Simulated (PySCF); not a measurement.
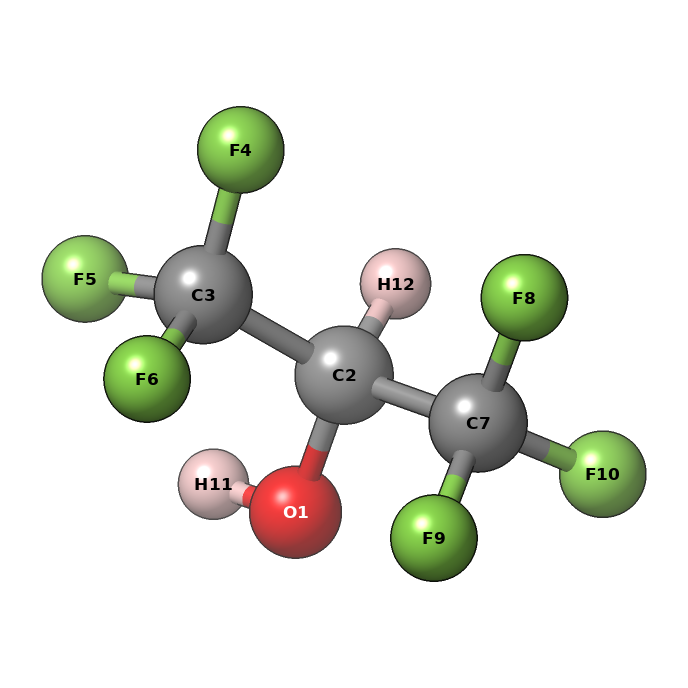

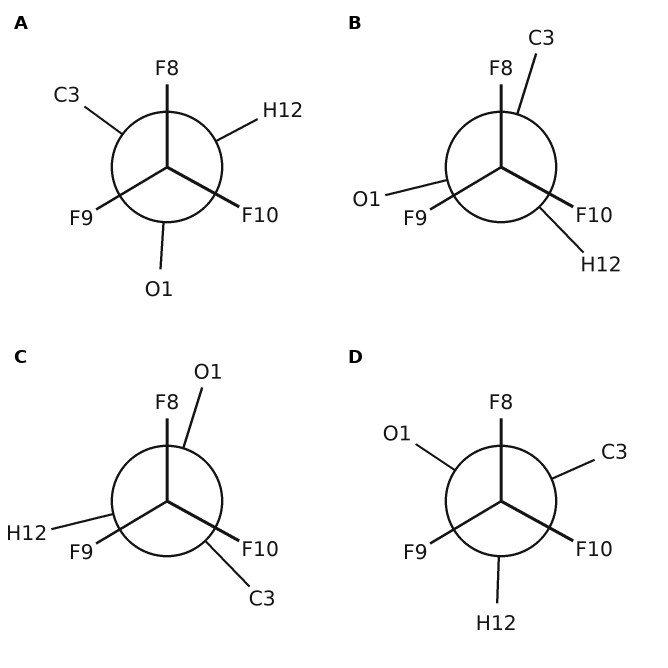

Depth is shown by fading: the farther an atom, the more it takes the colour of the background. Bonds that would overlap in a projection are set slightly apart. Computed geometry: PBE0-D3(BJ)/def2-SVP optimisation. No frequency run is at hand to confirm it as a minimum.

> Which Newman projection shows the view along C7–C2, with C7 in front?

A. The torsion angle F8–C7–C2–O1 is −176°, antiperiplanar (anti).

The PBE0-D3(BJ)/def2-SVP geometry optimisation behind this (12 atoms in its input) needed 98 s (wall time) on one thread (processor not recorded).
